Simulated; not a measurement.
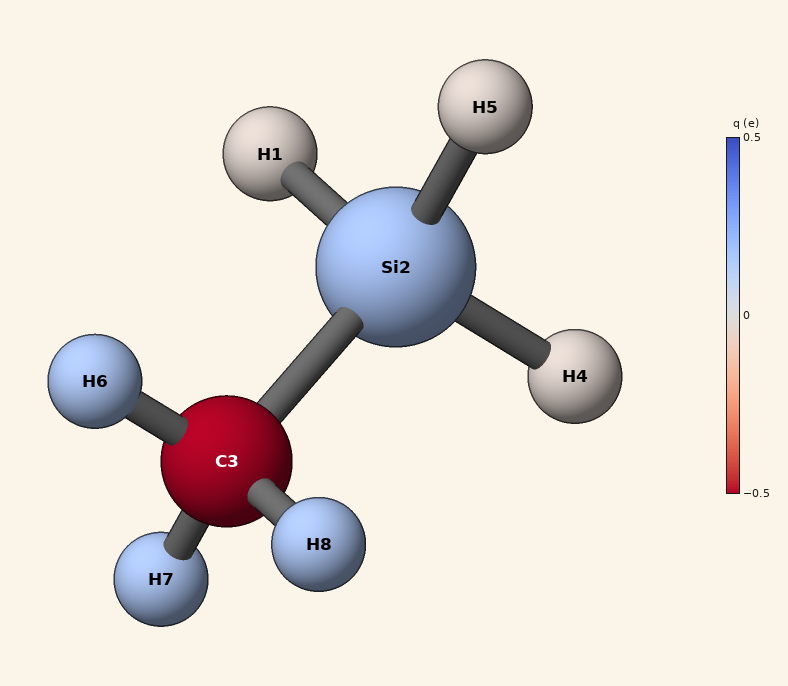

Atoms are coloured by their Mulliken charges. The computed structure is the end point of a PBE0-D4/def2-TZVP optimisation. Level of theory: RKS PBE0-D4/def2-TZVP.

Give the Mulliken charges atom by atom.

| atom | value (e) |
| --- | --- |
| H1 | −0.03 |
| Si2 | 0.16 |
| C3 | −0.50 |
| H4 | −0.03 |
| H5 | −0.03 |
| H6 | 0.14 |
| H7 | 0.14 |
| H8 | 0.14 |

Mulliken values depend strongly on the basis set and can even reverse the polarity of a bond.

Run time: the PBE0-D4/def2-TZVP relaxation behind this (8 atoms in its input) took 3.2 s (wall time) on 4 threads of AMD EPYC 7R13. The host was shared, so the time is rough. The program was a development build.
